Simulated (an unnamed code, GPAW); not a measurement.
# Ballistic transport through a Ag chain with a P atom bridging one bond, from relaxation to T(E), part 4 of 4

How well does a Ag chain with a P atom bridging one bond conduct once its atoms have relaxed, and how much do cheaper levels lose?

GPAW 26.7.0 and the unnamed code; unnamed-code plane waves; relaxation of the junction with the lead ends held (the session's first sound run).

So far, transmission at the Fermi level (one spin): step 3 (plane waves, PBE) 0.730; step 5 (GPAW, szp: basis = "szp(dzp)", PBE, GPAW) 0.704; step 6 (GPAW, sz: basis = "sz(dzp)", PBE, GPAW) 0.667; step 7 (revPBE in the dzp basis: xc = "revPBE") 0.725; step 8 (the structure as built: geometry = "as built", PBE, GPAW) 0.704. Also open channels of the lead at the Fermi level (one spin): 1 in steps 3, 4, 5 and 8.

### 10. Comparison (continued)

Ladder, by row:

```
      step    code  T at the Fermi level (sum over the listed spins)  conductance (G0)  r.m.s. T(E) from the first  wall time (s)  peak memory (GiB)  threads
    pw-pbe  unnamed                                           0.7303             0.729                           0          86.74               4.36        4
       dzp    GPAW                                            0.7364            0.7348                     0.02646              -                  -        1
       szp    GPAW                                             0.704            0.7023                     0.07198              -                  -        1
        sz    GPAW                                            0.6674            0.6658                     0.08338              -                  -        1
dzp-revPBE    GPAW                                             0.725            0.7235                     0.04799              -                  -        1
   asbuilt    GPAW                                            0.7037            0.7018                      0.1267              -                  -        1
```

Table of transmission, zone mean, sum over the listed spins by energy, zero at the Fermi level:

| energy (eV) | pw-pbe | dzp | szp | sz | dzp-revPBE | asbuilt |
| --- | --- | --- | --- | --- | --- | --- |
| -2.000 | 0.00745 | 0.0336 | 0.0308 | 0.0754 | 0.0206 | 0.0768 |
| -1.500 | 0 | 3.4e-8 | 1.8e-8 | 9.0e-5 | 3.4e-8 | 4.8e-8 |
| -1.000 | 0.234 | 0.158 | 0.126 | 0.0843 | 0.160 | 0.193 |
| -0.500 | 0.652 | 0.643 | 0.597 | 0.564 | 0.633 | 0.618 |
| -0.125 | 0.740 | 0.744 | 0.712 | 0.679 | 0.733 | 0.714 |
| -0.100 | 0.740 | 0.744 | 0.712 | 0.678 | 0.733 | 0.714 |
| 0.000 | 0.730 | 0.736 | 0.704 | 0.667 | 0.725 | 0.704 |
| 0.500 | 0.577 | 0.566 | 0.524 | 0.492 | 0.558 | 0.482 |
| 1.000 | 0.436 | 0.410 | 0.367 | 0.367 | 0.407 | 0.245 |
| 1.500 | 0.316 | 0.283 | 0.238 | 0.283 | 0.286 | 0.129 |
| 2.000 | 0.620 | 0.593 | 0.383 | 0.345 | 0.598 | 0.228 |

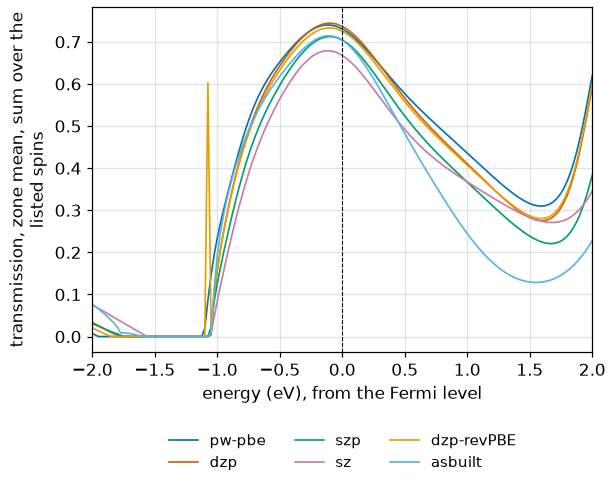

Transmission, zone mean, sum over the listed spins, plotted against energy.

### 11. Other settings

One more run, with changed settings.

This step: GPAW LCAO, PAW setups; Landauer transmission from Green's functions with principal layers (ASE), zero bias (GPAW 26.7.0).

File run.py:

```python
import json
import numpy as np
from ase import Atoms
from ase.transport.calculators import TransportCalculator
from gpaw import GPAW, FermiDirac
from gpaw.lcao.tools import get_lcao_hamiltonian
from scipy.linalg import eigh

# The junction with lead layers at both ends, along the third cell vector
device = Atoms(
    ['Ag', 'Ag', 'Ag', 'Ag', 'Ag', 'Ag', 'Ag', 'P', 'Ag', 'Ag', 'Ag', 'Ag', 'Ag', 'Ag', 'Ag'],
    positions=[
        [4.50000, 4.50000, 1.33000],
        [4.50000, 4.50000, 3.99000],
        [4.50000, 4.50000, 6.65000],
        [4.50000, 4.50000, 9.31000],
        [4.50000, 4.50000, 11.97000],
        [5.07488, 4.49168, 14.61360],
        [4.17568, 4.50631, 17.19194],
        [5.96519, 4.49480, 18.66714],
        [4.25136, 4.50596, 20.23588],
        [5.10446, 4.49208, 22.83424],
        [4.50000, 4.50000, 25.47000],
        [4.50000, 4.50000, 28.13000],
        [4.50000, 4.50000, 30.79000],
        [4.50000, 4.50000, 33.45000],
        [4.50000, 4.50000, 36.11000]],
    cell=[[9.0, 0.0, 0.0], [0.0, 9.0, 0.0], [0.0, 0.0, 37.44]],
    pbc=True)

# One principal layer of the lead: the first 4 atoms of the device
lead = Atoms(
    ['Ag', 'Ag', 'Ag', 'Ag'],
    positions=[
        [4.50000, 4.50000, 1.33000],
        [4.50000, 4.50000, 3.99000],
        [4.50000, 4.50000, 6.65000],
        [4.50000, 4.50000, 9.31000]],
    cell=[[9.0, 0.0, 0.0], [0.0, 9.0, 0.0], [0.0, 0.0, 10.64]],
    pbc=True)

settings = dict(mode='lcao', basis='dzp', xc='PBE', h=0.2,
                occupations=FermiDirac(0.1), maxiter=75,
                mixer=dict(beta=1.0, nmaxold=1, weight=1.0),
                convergence=dict(density=0.0001))
energies = np.arange(-2, 2 + 1e-9, 0.025)
eta = 0.0001
n1, n2 = 1, 1
# k and -k transmit alike, so half of the mesh across the current serves
mesh = [(i, j) for i in range(n1) for j in range(n2) if (i, j) <= (-i % n1, -j % n2)]
weights = np.array([1 if (i, j) == (-i % n1, -j % n2) else 2 for i, j in mesh]) / (n1 * n2)

# [... helper functions left out ...]
fermi_lead = ground_state(lead, (1, 1, 11), 'lead.txt')
fermi_device = ground_state(device, (1, 1, 2), 'device.txt')
# [... loop over the mesh left out, but for ...]
        # Shift the lead onto the potential of the device's first layer
        shift = ((H[:, 0, 0] - H0[:, 0, 0]) / S0[0, 0]).real.mean()
# [...]
kT = 8.617333e-5 * 300
bias = [0.1, 0.2, 0.5, 1.0, 1.5, 2.0]
# [... integrals and printing left out ...]
```

Started as:

```bash
> OMP_NUM_THREADS=1 OPENBLAS_NUM_THREADS=1 python run.py
```

What it wrote:

```text
gpaw.KohnShamConvergenceError
```

The run stopped without converging, so none of its numbers is a property of the system.

The fault put into the input: mixing far too strong, under a cap of 75 iterations, which ended the run (beta = 1.0, nmaxold = 1 and weight = 1.0).

### 12. What came out

```json
{"conductance": "0.735 G₀", "transmission at the Fermi level, mean of the spins": "0.736", "thermopower": "about 0 (under 1.5 μV/K)", "open channels of the lead there": "1"}
```

What this shows: In the dzp basis the junction conducts 0.735 G₀ at 300 K, with T = 0.736 a spin at the Fermi level; the sz basis reaches that conductance within 10 %. Relaxation moved atoms by up to 0.60 Å and took the conductance from 0.702 to 0.735 G₀, as a ratio a smaller change than the step from dzp to the minimal basis. Plane waves (PBE) give T = 0.730 there. The scatterer reflects about 26 % of the incoming channels at the Fermi level. At the Fermi level one eigenchannel carries the current (0.74). Measured against the first run (pw-pbe), the nearest curve is that of dzp (r.m.s. 0.026) and the farthest that of asbuilt (0.13). The leads kept an estimated spacing and the cell its length, so the junction may be under some tension or compression. The run had no spin polarisation, so a magnetic state, which chains and small molecules with open shells often have, wasn't tested. An evenly spaced straight chain is an idealisation: free chains tend to dimerise, zigzag or, where a band edge lies near the Fermi level, turn magnetic. The currents use the zero-bias T(E) throughout, which holds only while the bias is small against the distance to the nearest feature.

[Logs are printed without paths, hosts, clocks, repeated set-up lines and the standing remarks that a program may print on its own settings, such as how far it seeks lower states.]

[Hosts, paths, dates, database ids (printed as entryN), source tags and the programs' standing remarks are cut or masked in the printed files.]
